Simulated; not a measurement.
# Al2F+ (triplet): trial inputs and their diagnosis

3 inputs are run for Al2F+ (triplet) as typed; the log has to tell whether the result can be used and what must change.

Program: an electronic-structure code, Gaussian basis. Level of theory: the settings change from run to run. These are calculated values, not measurements.

32 further runs of the same task are left out: 11 for a known fault of the program, 9 that didn't finish, 12 set aside as unsound or not needed.

## Step 1: The system

The geometry is a PBE0/def2-TZVP stationary point (not a proven minimum) of the parent state, kept for this charge and spin.

3 atoms, charge 1, spin multiplicity 3.

Atoms are counted from 1 here; the program's logs count them from 0.

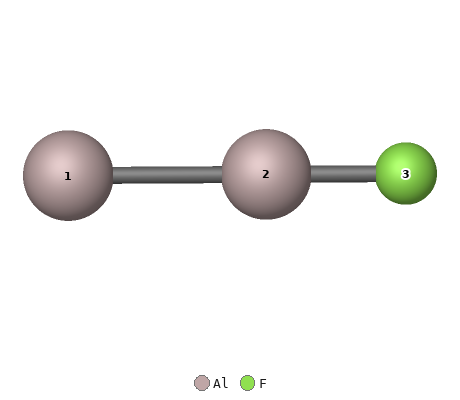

The geometry (aluminium light grey, fluorine green); atoms are numbered from 1 in the order of the file.

## Step 2: Input 1

File in.yaml:

```yaml
crystal:
  periodic: [false, false, false]
  atoms:
    - {symbol: Al, position_ang: [0.000000, 0.000000, 2.107800]}
    - {symbol: Al, position_ang: [0.000000, 0.000000, -0.230400]}
    - {symbol: F, position_ang: [0.000000, 0.000000, -1.877400]}
basis:
  gaussian: {orbitals: STO-3G}
total_charge: 1
magnetization: {spin_polarized: false, initial_magnetization: 2}
correlation: {method: fic_mrcisd_q, electrons: outside_noble_gas, active_space: {window: {electrons: 4, orbitals: 4}, places: [1, 2]}}
accuracy: high
```

Command:

```
dft run in.yaml --threads 1 --pin off --events-out ev --progress --plain --max-ram 2393MiB
```

Log:

```text
Error: invalid value for `correlation.active_space`: name one of window, places and ras
```

It took 0.04 s on 1 thread of Intel Xeon at 2.50GHz, shared host.

Diagnosis: The run was refused. The active space is defined twice. Cure: keep one definition.

## Step 3: Input 2

File in.yaml:

```yaml
crystal:
  periodic: [false, false, false]
  atoms:
    - {symbol: Al, position_ang: [0.000000, 0.000000, 2.107800]}
    - {symbol: Al, position_ang: [0.000000, 0.000000, -0.230400]}
    - {symbol: F, position_ang: [0.000000, 0.000000, -1.877400]}
basis:
  gaussian: {orbitals: cc-pVDZ}
total_charge: 1
magnetization: {spin_polarized: false, initial_magnetization: 2}
correlation: {method: afqmc, electrons: all}
```

Same command.

Log:

```text
Error: YAML parse error: error: line 11 column 23: unknown variant `afqmc`, expected one of mp2, rpa, ccsd, ccsd_t, bccd, bccd_t, ccsdt, ccsdt_q, ccsdt_q_b, ccsdtq, fci, sc_nevpt2, fic_nevpt4_sd, fic_mrcisd_q, fic_mrcisd_q_relaxed
  --> <input>:11:23
   |
 9 | total_charge: 1
10 | magnetization: {spin_polarized: false, initial_magnetization: 2}
11 | correlation: {method: afqmc, electrons: all}
   |                       ^ unknown variant `afqmc`, expected one of mp2, rpa, ccsd, ccsd_t, bccd, bccd_t, ccsdt, ccsdt_q, ccsdt_q_b, ccsdtq, fci, sc_nevpt2, fic_nevpt4_sd, fic_mrcisd_q, fic_mrcisd_q_relaxed
```

Wall time 0.03 s (1 thread of Intel Xeon at 2.50GHz, shared host).

What is wrong: The run was refused. The method's name isn't one that the program knows. Fix: name one from the list in the message.

## Step 4: Input 3

File in.yaml:

```yaml
crystal:
  periodic: [false, false, false]
  atoms:
    - {symbol: Al, position_ang: [0.000000, 0.000000, 2.107800]}
    - {symbol: Al, position_ang: [0.000000, 0.000000, -0.230400]}
    - {symbol: F, position_ang: [0.000000, 0.000000, -1.877400]}
basis:
  gaussian: {orbitals: STO-3G}
total_charge: 1
magnetization: {spin_polarized: false, initial_magnetization: 2}
correlation: {active_space: {window: {electrons: 4, orbitals: 4}, states: [{multiplicity: 3, weights: [1, 1]}], root: 2}}
```

Launched as before.

Log:

```text
Error: the active space averages no state 2, counted from zero
```

Run time: 0.07 s. Hardware: 1 thread of Intel Xeon at 2.50GHz, shared host.

**Diagnosis.** The run was refused. The root asked for lies beyond the states averaged. To mend it, average more states or name a lower root.

## Step 5: Summary

```csv
input,level,ended,cause,time
1,"MRCISD+Q(4,4)/STO-3G",refused,the active space is defined twice,0.04 s
2,'afqmc'/cc-pVDZ,refused,the method's name isn't one that the program knows,0.03 s
3,"CASSCF(4,4)/STO-3G",refused,the root asked for lies beyond the states averaged,0.07 s
```

3 refused.
